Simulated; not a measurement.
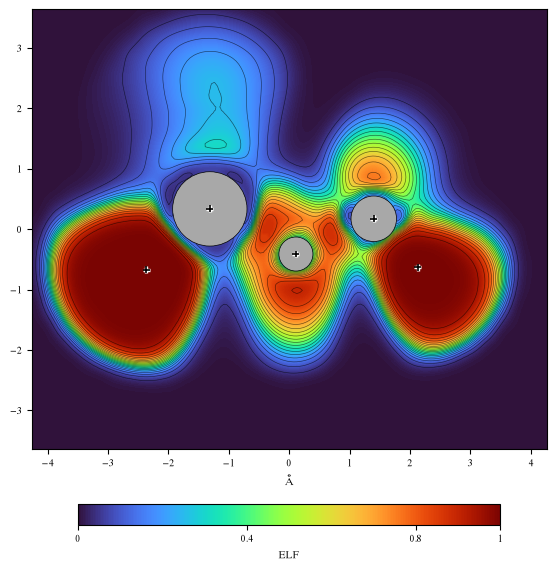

The ELF on a plane through atoms (crosses mark nuclei in the plane; grey discs cover the cores).

Method: RKS PBE0-D4/def2-TZVPP.

Candidates:
A. CH₄ClFOSi (SMILES CO[SiH](F)Cl)
B. GeH₄O₂S₂ (SMILES [OH][Ge]([OH])([SH])[SH])
C. GeH₆NOSb (SMILES [NH2][GeH]([OH])[SbH2])

Which candidate gave the map?

Answer. Candidate A: CH₄ClFOSi on the plane of atoms C1, O2 and Si3, which holds C, O, Si and H. C–O (1.42 Å): the ELF peaks at about 0.85 between the atoms, as expected for a polar covalent bond. Si–O (1.61 Å): the ELF peaks at about 0.90 between the atoms: a short, strongly polar bond.

Time and hardware: 3 timed runs behind this (PBE0-D4/def2-TZVPP single point) needed 1.3 to 2.8 s of wall time each, on 4 threads of Intel Xeon 6975P-C or Intel Xeon Platinum 8488C. Shared hosts; development build.
